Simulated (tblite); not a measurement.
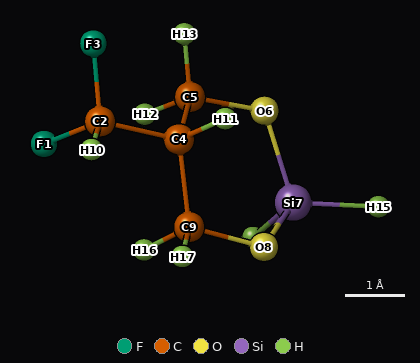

Figure 1. The structure as given in the input (ball-and-stick view, seen at a tilt; atoms are numbered from 1 in the order of the input). Bond lengths as drawn: C–C 1.52 to 1.53 Å, C–F 1.34 to 1.36 Å, C–H 1.09 to 1.11 Å, C–O 1.42 to 1.43 Å, H–Si 1.48 Å and O–Si 1.66 to 1.67 Å.

# Geometry relaxation, with input and output: C$_{4}$H$_{8}$F$_{2}$O$_{2}$Si (part 1 of 2)

- system: C$_{4}$H$_{8}$F$_{2}$O$_{2}$Si
- method: GFN2-xTB geometry optimisation, gas phase (tblite 0.8.0)

It belongs to a series of runs on one base structure; here: constitutional isomer.

### Input
```
{"job": {"kind": "relax", "xc": "GFN2-xTB", "basis": "xTB"}, "charge": 0, "multiplicity": 1}
F     -2.246800     0.862300    -0.838200
C     -2.099200    -0.004100     0.177000
F     -2.616900     0.573300     1.290800
C     -0.623700    -0.277400     0.399700
C      0.131200     1.012300     0.730200
O      1.513200     0.786100     0.984300
Si     2.383100    -0.064100    -0.154500
O      1.367000    -1.279700    -0.647300
C     -0.007900    -0.947800    -0.832600
H     -2.667900    -0.917300    -0.029200
H     -0.502300    -0.961300     1.263900
H      0.028900     1.745900    -0.086000
H     -0.293400     1.480400     1.632200
H      2.683500     0.815300    -1.303100
H      3.606700    -0.627700     0.449200
H     -0.119800    -0.308500    -1.712200
H     -0.542700    -1.875600    -1.048300
```

The first line tells a small driver script what to run in tblite; the rest is the geometry in Å.

Hardware: 1 CPU thread, shared host.

Launched with:
```bash
OMP_NUM_THREADS=1 python <driver script> task.json out
```

### Log
```
step      E/eV     max force
  0    -872.89690    0.877
  1    -872.94767    0.632
  2    -872.97498    0.428
  3    -872.98475    0.340
  4    -872.99695    0.284
  5    -873.00443    0.281
  6    -873.01217    0.266
  7    -873.01707    0.189
  8    -873.02095    0.173
  9    -873.02459    0.148
 10    -873.02820    0.169
 11    -873.03090    0.140
 12    -873.03250    0.113
 13    -873.03358    0.104
 14    -873.03494    0.122
 15    -873.03687    0.121
 16    -873.03898    0.109
 17    -873.04081    0.093
 18    -873.04244    0.096
 19    -873.04417    0.122
 20    -873.04593    0.142
 21    -873.04744    0.122
 22    -873.04861    0.089
 23    -873.04970    0.083
 24    -873.05093    0.098
 25    -873.05218    0.096
 26    -873.05321    0.069
 27    -873.05400    0.065
 28    -873.05476    0.066
 29    -873.05569    0.070
 30    -873.05665    0.063
 31    -873.05734    0.053
 32    -873.05769    0.044
 33    -873.05794    0.046
 34    -873.05828    0.043
 35    -873.05873    0.048
 36    -873.05932    0.057
 37    -873.05998    0.057
 38    -873.06064    0.060
 39    -873.06132    0.064
 40    -873.06209    0.062
 41    -873.06306    0.071
 42    -873.06423    0.087
 43    -873.06544    0.084
 44    -873.06637    0.056
 45    -873.06684    0.063
 46    -873.06716    0.034
 47    -873.06736    0.027
 48    -873.06752    0.018
 49    -873.06755    0.017
 50    -873.06759    0.013
 51    -873.06761    0.011
 52    -873.06763    0.007
```

### Trajectory as extended XYZ (Å, eV, eV/Å), 28 of the 53 frames kept, from step=0 to step=52
```
17
Properties=species:S:1:pos:R:3:forces:R:3 step=0 energy=-872.89690
F    -2.2468    0.8623   -0.8382   -0.3520   0.2040  -0.2020
C    -2.0992   -0.0041    0.1770    0.4810  -0.0670   0.4830
F    -2.6169    0.5733    1.2908   -0.2220   0.0480  -0.1700
C    -0.6237   -0.2774    0.3997    0.7200  -0.3980   0.3050
C     0.1312    1.0123    0.7302    0.4750   0.4220   0.2540
O     1.5132    0.7861    0.9843   -0.1980  -0.3050  -0.7250
Si    2.3831   -0.0641   -0.1545   -0.1570   0.0060   0.3570
O     1.3670   -1.2797   -0.6473   -0.4350   0.6530   0.0100
C    -0.0079   -0.9478   -0.8326    0.5440  -0.3410   0.0330
H    -2.6679   -0.9173   -0.0292   -0.2010  -0.0130  -0.1160
H    -0.5023   -0.9613    1.2639   -0.1100   0.2130  -0.3160
H     0.0289    1.7459   -0.0860    0.0120  -0.2280   0.0170
H    -0.2934    1.4804    1.6322    0.1480  -0.1800  -0.0670
H     2.6835    0.8153   -1.3031   -0.1030  -0.1210   0.1650
H     3.6067   -0.6277    0.4492   -0.7660   0.1230  -0.0950
H    -0.1198   -0.3085   -1.7122    0.0810   0.1830   0.0130
H    -0.5427   -1.8756   -1.0483    0.0840  -0.2000   0.0520
17
Properties=species:S:1:pos:R:3:forces:R:3 step=2 energy=-872.97498
F    -2.2587    0.8658   -0.8406   -0.0820  -0.1110   0.1610
C    -2.0827   -0.0067    0.1891    0.0440   0.0110  -0.0960
F    -2.6249    0.5755    1.2847   -0.0450   0.0150  -0.0790
C    -0.6010   -0.2830    0.4051   -0.0010   0.1330  -0.0800
C     0.1462    1.0209    0.7356    0.0030  -0.1050  -0.0800
O     1.5090    0.7779    0.9611    0.1120   0.1320   0.0140
Si    2.3760   -0.0633   -0.1459   -0.1010   0.0680  -0.1880
O     1.3578   -1.2579   -0.6472    0.1820   0.0260  -0.0730
C     0.0064   -0.9563   -0.8330   -0.1100   0.0790  -0.0370
H    -2.6733   -0.9149   -0.0330    0.0740   0.1400  -0.0100
H    -0.5046   -0.9576    1.2575    0.0630  -0.0730   0.0700
H     0.0290    1.7378   -0.0865   -0.0080  -0.0670  -0.0580
H    -0.2873    1.4747    1.6327    0.1500  -0.0590   0.0940
H     2.6793    0.8100   -1.2958   -0.0610  -0.0750   0.1060
H     3.5766   -0.6241    0.4471   -0.4140  -0.0470   0.0980
H    -0.1167   -0.3027   -1.7092    0.0350   0.0430   0.1010
H    -0.5382   -1.8839   -1.0461    0.1590  -0.1080   0.0560
17
Properties=species:S:1:pos:R:3:forces:R:3 step=4 energy=-872.99695
F    -2.2688    0.8618   -0.8334    0.0200   0.0290  -0.0360
C    -2.0742   -0.0067    0.1894   -0.1190   0.0420  -0.0310
F    -2.6306    0.5771    1.2777    0.0370  -0.0020   0.0340
C    -0.5925   -0.2802    0.4044   -0.1450  -0.0600   0.0280
C     0.1528    1.0193    0.7340   -0.0530  -0.0240  -0.0130
O     1.5140    0.7839    0.9532    0.0730   0.1920   0.1410
Si    2.3669   -0.0580   -0.1536   -0.0480   0.0690  -0.0870
O     1.3625   -1.2489   -0.6532   -0.0130  -0.1780  -0.1420
C     0.0075   -0.9561   -0.8344   -0.0180   0.0160   0.0310
H    -2.6705   -0.9064   -0.0352    0.0880  -0.0310   0.0040
H    -0.5014   -0.9595    1.2577    0.0740  -0.0110   0.0060
H     0.0285    1.7305   -0.0906   -0.0210   0.0070  -0.0480
H    -0.2745    1.4681    1.6382    0.1250  -0.0390   0.0270
H     2.6740    0.8045   -1.2879    0.0120   0.1170  -0.1460
H     3.5384   -0.6267    0.4539   -0.1190  -0.1560   0.2050
H    -0.1136   -0.2970   -1.7027   -0.0290   0.0280  -0.0070
H    -0.5256   -1.8937   -1.0415    0.1370   0.0010   0.0360
17
Properties=species:S:1:pos:R:3:forces:R:3 step=6 energy=-873.01217
F    -2.2754    0.8613   -0.8310    0.0650   0.1050  -0.1310
C    -2.0742   -0.0041    0.1884   -0.0460   0.0200   0.0490
F    -2.6331    0.5785    1.2749    0.0360   0.0040   0.0930
C    -0.5928   -0.2814    0.4055    0.0250  -0.0620   0.0480
C     0.1555    1.0172    0.7322    0.0090   0.0620   0.0390
O     1.5218    0.7998    0.9536   -0.0480   0.0140  -0.0630
Si    2.3566   -0.0502   -0.1637    0.0380  -0.0130   0.0690
O     1.3653   -1.2511   -0.6664   -0.0630   0.0100  -0.0250
C     0.0078   -0.9553   -0.8341    0.0540  -0.0370   0.0000
H    -2.6634   -0.9028   -0.0370    0.0020  -0.1520  -0.0060
H    -0.4942   -0.9619    1.2583    0.0190   0.0090  -0.0120
H     0.0264    1.7248   -0.0965   -0.0380   0.0130   0.0220
H    -0.2566    1.4606    1.6444    0.0130   0.0150  -0.0020
H     2.6707    0.8085   -1.2922    0.0310   0.1610  -0.2090
H     3.4993   -0.6394    0.4730   -0.0210  -0.1510   0.1820
H    -0.1134   -0.2909   -1.6978   -0.0790  -0.0170  -0.0360
H    -0.5071   -1.9016   -1.0357    0.0050   0.0190  -0.0170
17
Properties=species:S:1:pos:R:3:forces:R:3 step=8 energy=-873.02095
F    -2.2750    0.8655   -0.8351    0.0710  -0.0090   0.0200
C    -2.0767   -0.0017    0.1890    0.0540  -0.0320   0.0040
F    -2.6322    0.5794    1.2782    0.0290  -0.0170   0.0120
C    -0.5924   -0.2836    0.4077    0.0590   0.0320  -0.0080
C     0.1568    1.0182    0.7324   -0.0010   0.0250   0.0090
O     1.5245    0.8106    0.9501   -0.0360  -0.0800  -0.1490
Si    2.3535   -0.0456   -0.1682    0.1290   0.0080  -0.0210
O     1.3657   -1.2512   -0.6755    0.0270   0.1460   0.0550
C     0.0092   -0.9558   -0.8344    0.0020   0.0020  -0.0170
H    -2.6582   -0.9082   -0.0382   -0.0030  -0.0330   0.0100
H    -0.4885   -0.9636    1.2591   -0.0150   0.0020   0.0040
H     0.0225    1.7223   -0.0986   -0.0540   0.0280   0.0510
H    -0.2452    1.4574    1.6488   -0.0630   0.0540   0.0100
H     2.6701    0.8193   -1.3058    0.0020   0.0130  -0.0210
H     3.4731   -0.6565    0.4961   -0.0400  -0.0880   0.1040
H    -0.1184   -0.2887   -1.6965   -0.0820  -0.0500  -0.0230
H    -0.4958   -1.9058   -1.0333   -0.0790  -0.0010  -0.0390
17
Properties=species:S:1:pos:R:3:forces:R:3 step=10 energy=-873.02820
F    -2.2686    0.8682   -0.8368    0.0450  -0.1020   0.1270
C    -2.0753   -0.0022    0.1898    0.0790  -0.0550  -0.0190
F    -2.6286    0.5784    1.2818    0.0270  -0.0440  -0.0700
C    -0.5892   -0.2838    0.4091   -0.0170   0.0330  -0.0300
C     0.1570    1.0208    0.7332   -0.0310  -0.0300  -0.0300
O     1.5243    0.8142    0.9373    0.0300  -0.0070  -0.0450
Si    2.3613   -0.0410   -0.1737    0.0870   0.0300  -0.0820
O     1.3674   -1.2418   -0.6796    0.0460   0.0720  -0.0050
C     0.0105   -0.9559   -0.8354   -0.0460   0.0370  -0.0030
H    -2.6538   -0.9151   -0.0381    0.0250   0.1000   0.0220
H    -0.4849   -0.9645    1.2597   -0.0110   0.0070   0.0050
H     0.0148    1.7232   -0.0966   -0.0620   0.0590   0.0300
H    -0.2408    1.4591    1.6527   -0.0490   0.0310  -0.0060
H     2.6704    0.8296   -1.3191    0.0260  -0.0900   0.1070
H     3.4502   -0.6778    0.5234   -0.0470  -0.0180   0.0230
H    -0.1291   -0.2910   -1.6978   -0.0500  -0.0430  -0.0190
H    -0.4927   -1.9083   -1.0343   -0.0520   0.0190  -0.0060
17
Properties=species:S:1:pos:R:3:forces:R:3 step=12 energy=-873.03250
F    -2.2622    0.8652   -0.8323    0.0200  -0.0380   0.0280
C    -2.0697   -0.0056    0.1905    0.0220  -0.0210   0.0140
F    -2.6250    0.5754    1.2807    0.0110  -0.0290  -0.0100
C    -0.5867   -0.2834    0.4093    0.0000  -0.0140  -0.0010
C     0.1563    1.0219    0.7326   -0.0090  -0.0010  -0.0240
O     1.5252    0.8163    0.9260    0.0180   0.0730   0.0310
Si    2.3702   -0.0370   -0.1799   -0.0390  -0.0140   0.0140
O     1.3695   -1.2316   -0.6832   -0.0110  -0.0290  -0.0790
C     0.0100   -0.9547   -0.8362   -0.0150   0.0170  -0.0060
H    -2.6501   -0.9149   -0.0370    0.0090   0.0340   0.0070
H    -0.4833   -0.9642    1.2598    0.0110   0.0050   0.0050
H     0.0062    1.7271   -0.0934   -0.0500   0.0520   0.0120
H    -0.2405    1.4614    1.6542   -0.0060  -0.0150  -0.0330
H     2.6729    0.8316   -1.3223    0.0850  -0.0520   0.0530
H     3.4326   -0.6922    0.5420   -0.0150   0.0100  -0.0130
H    -0.1389   -0.2946   -1.7000   -0.0280  -0.0110  -0.0250
H    -0.4934   -1.9087   -1.0349   -0.0040   0.0330   0.0280
17
Properties=species:S:1:pos:R:3:forces:R:3 step=13 energy=-873.03358
F    -2.2605    0.8632   -0.8301    0.0160   0.0040  -0.0260
C    -2.0675   -0.0070    0.1911   -0.0020  -0.0020   0.0230
F    -2.6241    0.5739    1.2798    0.0040  -0.0150   0.0310
C    -0.5860   -0.2836    0.4092    0.0250  -0.0180   0.0100
C     0.1560    1.0221    0.7318    0.0040   0.0220  -0.0120
O     1.5259    0.8184    0.9241   -0.0040   0.0720   0.0200
Si    2.3712   -0.0365   -0.1811   -0.0700  -0.0310   0.0540
O     1.3698   -1.2297   -0.6859   -0.0260  -0.0330  -0.0800
C     0.0095   -0.9540   -0.8366    0.0030   0.0020  -0.0140
H    -2.6491   -0.9135   -0.0366   -0.0050  -0.0210  -0.0020
H    -0.4828   -0.9640    1.2599    0.0210   0.0000   0.0070
H     0.0030    1.7293   -0.0923   -0.0400   0.0370   0.0090
H    -0.2407    1.4615    1.6537   -0.0010  -0.0230  -0.0290
H     2.6756    0.8302   -1.3209    0.1000  -0.0230   0.0160
H     3.4281   -0.6947    0.5452    0.0000   0.0070  -0.0120
H    -0.1416   -0.2957   -1.7011   -0.0250   0.0010  -0.0250
H    -0.4938   -1.9080   -1.0343   -0.0020   0.0210   0.0290
17
Properties=species:S:1:pos:R:3:forces:R:3 step=15 energy=-873.03687
F    -2.2538    0.8582   -0.8260   -0.0040   0.0730  -0.0960
C    -2.0615   -0.0111    0.1938   -0.0460   0.0320   0.0160
F    -2.6207    0.5686    1.2803   -0.0030   0.0150   0.0920
C    -0.5819   -0.2845    0.4095    0.0520   0.0070   0.0140
C     0.1551    1.0244    0.7286    0.0110   0.0610   0.0190
O     1.5274    0.8298    0.9187   -0.0510   0.0250  -0.0450
Si    2.3697   -0.0369   -0.1810   -0.0640  -0.0400   0.0820
O     1.3695   -1.2257   -0.6995   -0.0280   0.0080  -0.0360
C     0.0079   -0.9516   -0.8391    0.0200  -0.0260  -0.0320
H    -2.6464   -0.9120   -0.0355   -0.0200  -0.1150  -0.0120
H    -0.4791   -0.9637    1.2611    0.0530  -0.0050   0.0010
H    -0.0094    1.7381   -0.0887   -0.0020  -0.0150  -0.0090
H    -0.2414    1.4604    1.6509   -0.0090  -0.0190   0.0240
H     2.6911    0.8247   -1.3163    0.1090   0.0070  -0.0210
H     3.4141   -0.7030    0.5557    0.0190   0.0000  -0.0060
H    -0.1523   -0.2988   -1.7060   -0.0170   0.0280  -0.0090
H    -0.4953   -1.9051   -1.0306   -0.0180  -0.0360   0.0160
17
Properties=species:S:1:pos:R:3:forces:R:3 step=17 energy=-873.04081
F    -2.2439    0.8551   -0.8249   -0.0450   0.0430  -0.0210
C    -2.0566   -0.0151    0.1977   -0.0470   0.0240  -0.0190
F    -2.6154    0.5619    1.2865    0.0020   0.0160   0.0340
C    -0.5747   -0.2846    0.4101   -0.0210   0.0340  -0.0170
C     0.1533    1.0308    0.7252   -0.0330   0.0290   0.0260
O     1.5267    0.8477    0.9081   -0.0420  -0.0240  -0.0770
Si    2.3656   -0.0390   -0.1777    0.0290   0.0030  -0.0060
O     1.3680   -1.2193   -0.7208   -0.0040   0.0490   0.0260
C     0.0058   -0.9494   -0.8445   -0.0220  -0.0200  -0.0160
H    -2.6427   -0.9168   -0.0343    0.0160  -0.0610   0.0030
H    -0.4697   -0.9634    1.2628    0.0780   0.0150  -0.0300
H    -0.0275    1.7499   -0.0843    0.0300  -0.0480  -0.0350
H    -0.2433    1.4582    1.6496   -0.0170   0.0030   0.0860
H     2.7202    0.8175   -1.3112    0.0850  -0.0260   0.0290
H     3.3951   -0.7161    0.5717    0.0120   0.0030  -0.0050
H    -0.1691   -0.3017   -1.7134   -0.0020   0.0310   0.0240
H    -0.4988   -1.9036   -1.0247   -0.0170  -0.0700  -0.0030
17
Properties=species:S:1:pos:R:3:forces:R:3 step=19 energy=-873.04417
F    -2.2400    0.8556   -0.8253   -0.0830  -0.0300   0.0840
C    -2.0561   -0.0167    0.1996   -0.0050  -0.0130  -0.0180
F    -2.6110    0.5575    1.2935   -0.0030  -0.0050  -0.0610
C    -0.5710   -0.2827    0.4094   -0.0810   0.0140  -0.0330
C     0.1491    1.0378    0.7242   -0.0550  -0.0380  -0.0040
O     1.5233    0.8607    0.8944    0.0040  -0.0210  -0.0210
Si    2.3643   -0.0405   -0.1755    0.0710   0.0280  -0.0690
O     1.3661   -1.2111   -0.7364   -0.0040   0.0260   0.0390
C     0.0022   -0.9490   -0.8497   -0.0500   0.0160   0.0230
H    -2.6384   -0.9247   -0.0330    0.0400   0.0560   0.0190
H    -0.4562   -0.9618    1.2615    0.0510   0.0340  -0.0490
H    -0.0398    1.7559   -0.0834    0.0150  -0.0220  -0.0270
H    -0.2457    1.4565    1.6547    0.0040   0.0060   0.0440
H     2.7505    0.8097   -1.3050    0.0680  -0.0370   0.0460
H     3.3808   -0.7264    0.5843    0.0080   0.0000   0.0060
H    -0.1828   -0.3017   -1.7176   -0.0010   0.0000   0.0290
H    -0.5023   -1.9072   -1.0201    0.0200  -0.0130  -0.0100
17
Properties=species:S:1:pos:R:3:forces:R:3 step=21 energy=-873.04744
F    -2.2431    0.8550   -0.8209   -0.0950  -0.0350   0.0680
C    -2.0558   -0.0189    0.2013    0.0070  -0.0190   0.0180
F    -2.6076    0.5530    1.2973   -0.0350  -0.0060  -0.0450
C    -0.5711   -0.2799    0.4068   -0.0280  -0.0100  -0.0090
C     0.1422    1.0433    0.7232    0.0020  -0.0430  -0.0340
O     1.5192    0.8725    0.8780    0.0200  -0.0120   0.0300
Si    2.3662   -0.0409   -0.1762    0.0260   0.0070  -0.0230
O     1.3629   -1.2002   -0.7498   -0.0140  -0.0090   0.0310
C    -0.0039   -0.9479   -0.8538   -0.0070   0.0340   0.0250
H    -2.6320   -0.9299   -0.0307    0.0000   0.0530   0.0130
H    -0.4385   -0.9577    1.2566   -0.0080   0.0140  -0.0230
H    -0.0515    1.7600   -0.0844   -0.0190   0.0090   0.0090
H    -0.2474    1.4544    1.6626    0.0350  -0.0110  -0.0570
H     2.7881    0.7989   -1.2952    0.0690   0.0050  -0.0110
H     3.3663   -0.7363    0.5968    0.0140  -0.0100   0.0200
H    -0.1968   -0.3013   -1.7199   -0.0130  -0.0230   0.0000
H    -0.5043   -1.9121   -1.0157    0.0470   0.0560  -0.0140
17
Properties=species:S:1:pos:R:3:forces:R:3 step=23 energy=-873.04970
F    -2.2517    0.8521   -0.8134   -0.0700   0.0140  -0.0220
C    -2.0548   -0.0220    0.2043   -0.0320   0.0100   0.0300
F    -2.6077    0.5490    1.2980   -0.0520   0.0040   0.0510
C    -0.5716   -0.2783    0.4045    0.0340   0.0020   0.0140
C     0.1379    1.0453    0.7199    0.0570   0.0080  -0.0270
O     1.5175    0.8811    0.8668    0.0150  -0.0200   0.0110
Si    2.3687   -0.0410   -0.1776    0.0000  -0.0100   0.0310
O     1.3598   -1.1919   -0.7588    0.0090  -0.0010   0.0220
C    -0.0084   -0.9448   -0.8558    0.0410   0.0150  -0.0100
H    -2.6277   -0.9310   -0.0282   -0.0480  -0.0450   0.0040
H    -0.4259   -0.9541    1.2518   -0.0430  -0.0230   0.0200
H    -0.0624    1.7643   -0.0842   -0.0190   0.0120   0.0130
H    -0.2464    1.4518    1.6641    0.0320  -0.0120  -0.0760
H     2.8223    0.7904   -1.2879    0.0550   0.0220  -0.0350
H     3.3551   -0.7444    0.6076    0.0070  -0.0110   0.0190
H    -0.2088   -0.3024   -1.7222   -0.0120  -0.0030  -0.0260
H    -0.5030   -1.9121   -1.0131    0.0250   0.0390  -0.0180
17
Properties=species:S:1:pos:R:3:forces:R:3 step=25 energy=-873.05218
F    -2.2675    0.8495   -0.8059   -0.0190   0.0200  -0.0490
C    -2.0570   -0.0245    0.2092   -0.0600   0.0190   0.0090
F    -2.6123    0.5450    1.3019   -0.0260  -0.0140   0.0910
C    -0.5714   -0.2763    0.4027    0.0150   0.0150   0.0080
C     0.1374    1.0468    0.7140    0.0460   0.0360  -0.0040
O     1.5175    0.8874    0.8572    0.0230  -0.0050  -0.0260
Si    2.3732   -0.0414   -0.1779    0.0270  -0.0020   0.0210
O     1.3579   -1.1838   -0.7648    0.0440   0.0210  -0.0070
C    -0.0105   -0.9399   -0.8582    0.0360  -0.0070  -0.0350
H    -2.6269   -0.9344   -0.0248   -0.0480  -0.0740   0.0210
H    -0.4168   -0.9519    1.2482   -0.0620  -0.0280   0.0320
H    -0.0743    1.7694   -0.0834    0.0150   0.0080  -0.0190
H    -0.2428    1.4486    1.6596    0.0080   0.0180  -0.0100
H     2.8615    0.7831   -1.2828    0.0050  -0.0130   0.0110
H     3.3456   -0.7533    0.6199   -0.0100  -0.0030   0.0080
H    -0.2213   -0.3040   -1.7263    0.0190   0.0290  -0.0310
H    -0.4992   -1.9086   -1.0125   -0.0130  -0.0210  -0.0190
```

Cost: the GFN2-xTB geometry optimisation behind this (17 atoms in its input) took 0.3 s of wall time on one thread of Arm Neoverse V2, with a peak memory of 0.18 GiB. The machine was shared with other jobs.
